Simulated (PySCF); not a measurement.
## Atomic calculation for Rh⁺

- system: Rh⁺, configuration 1s2 2s2 2p6 3s2 3p6 3d10 4s2 4p6 4d8, multiplicity 3.
- method: unrestricted B2PLYP, aug-cc-pwCVTZ-PP with ECP28, scalar-relativistic core potential (PySCF)

## Input file
```python
from pyscf import gto, scf, dft, mp, cc
mol = gto.M(atom="Rh 0 0 0", charge=1, spin=2, symmetry="D2h",
            basis="aug-cc-pwCVTZ-PP",
            ecp="aug-cc-pwCVTZ-PP")
mf = dft.UKS(mol, xc="0.53*HF + 0.47*B88, 0.73*LYP")
mf.irrep_nelec = {'Ag': (3, 1), 'B1g': (1, 1), 'B2g': (1, 1), 'B3g': (1, 1), 'B1u': (1, 1), 'B2u': (1, 1), 'B3u': (1, 1)}
mf.kernel()
```

The script is an equivalent of what the driver set up; the driver started from orbitals of its own, so the log can be shorter than this script's would be, and it computed the properties (radii, ⟨L²⟩, response) afterwards. It held the occupations shell by shell, which the script's counts by irreducible representation don't always enforce. The second-order step of the double hybrid, with the core frozen, followed the SCF and isn't in the script.

## The program's output (extracts)
```
damping factor = 0
level_shift factor = 0
DIIS = <class 'pyscf.scf.diis.CDIIS'>
diis_start_cycle = 1
diis_space = 10
diis_damp = 0
SCF conv_tol = 1e-09
SCF conv_tol_grad = None
number electrons alpha = 9  beta = 7
XC functionals = 0.53*HF + 0.47*B88, 0.73*LYP
    A. D. Becke.,  Phys. Rev. A 38, 3098 (1988)
    C. Lee, W. Yang, and R. G. Parr.,  Phys. Rev. B 37, 785 (1988)
    B. Miehlich, A. Savin, H. Stoll, and H. Preuss.,  Chem. Phys. Lett. 157, 200 (1989)
cycle= 1 E= -109.610567225721  delta_E= -0.00563  |g|= 0.0276  |ddm|= 0.125
cycle= 2 E= -109.610686810223  delta_E= -0.00012  |g|= 0.0184  |ddm|= 0.0201
cycle= 3 E= -109.610768119199  delta_E= -8.13e-05  |g|= 0.00386  |ddm|= 0.0102
cycle= 4 E= -109.610772577926  delta_E= -4.46e-06  |g|= 0.000259  |ddm|= 0.0022
cycle= 5 E= -109.610772652156  delta_E= -7.42e-08  |g|= 4.05e-05  |ddm|= 0.000436
cycle= 6 E= -109.610772653456  delta_E= -1.3e-09  |g|= 5.39e-06  |ddm|= 5.71e-05
cycle= 7 E= -109.610772653471  delta_E= -1.44e-11  |g|= 5.22e-07  |ddm|= 5.19e-06
converged SCF energy = -109.610772653471  <S^2> = 2.0028014  2S+1 = 3.001867
```

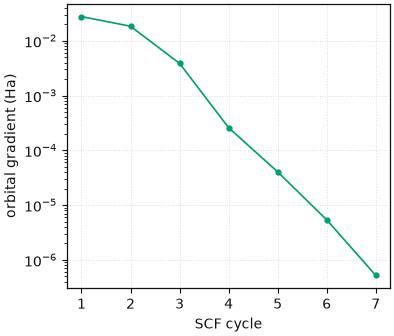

Fig. 1: Convergence: orbital gradient against the SCF cycle. The residual falls at every step. It goes from 0.028 to 5.2×10⁻⁷ in 7 steps.

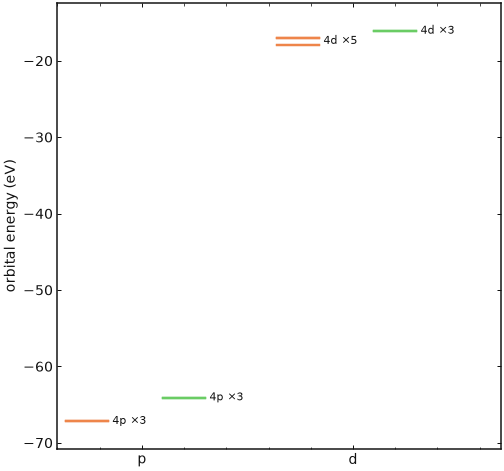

Fig. 2: Orbital energies of the mean field, from the top down to −67.2 eV, by angular momentum, α spin at the left of each column and β at the right; ×n counts the orbitals under one label. The highest filled orbital is 4d β at −16.0 eV, the lowest empty one s α at −8.52 eV.

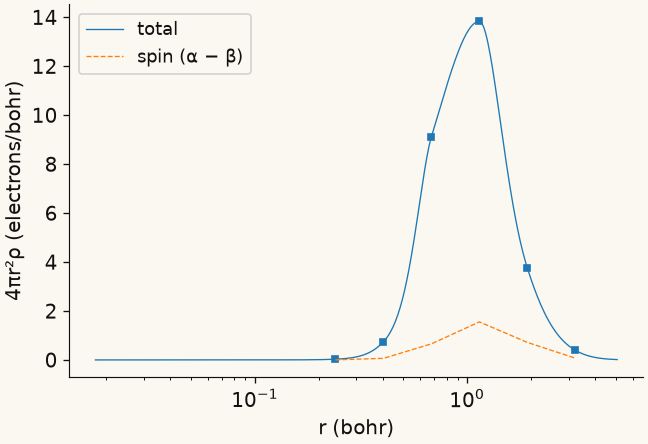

Fig. 3: Spherically averaged radial density 4πr²ρ of the mean field (valence electrons alone, under a core potential) and its spin part; markers are the stored points, which are sparse, and the line is a monotone interpolation between them. The largest stored value is 13.8 electrons/bohr at r = 1.1 bohr. Root-mean-square radii of the shells: 4s 1.06, 4p 1.17, 4d 1.70 bohr.

## Results in brief

| quantity | value |
| --- | --- |
| outcome | converged |
| total energy (valence electrons, under a core potential) | −109.685169 hartree |
| mean-field energy | −109.610773 hartree |
| second-order correlation (valence shells only, unscaled; the total energy holds 0.27 of it) | −0.275542 hartree |
| ⟨S²⟩ | 2.003 |
| ⟨L²⟩ | 12.03 |
| SCF iterations | 7 |
| hardware | 1 CPU thread, shared host |
| CPU time | 8.4 s (integrals apart) |
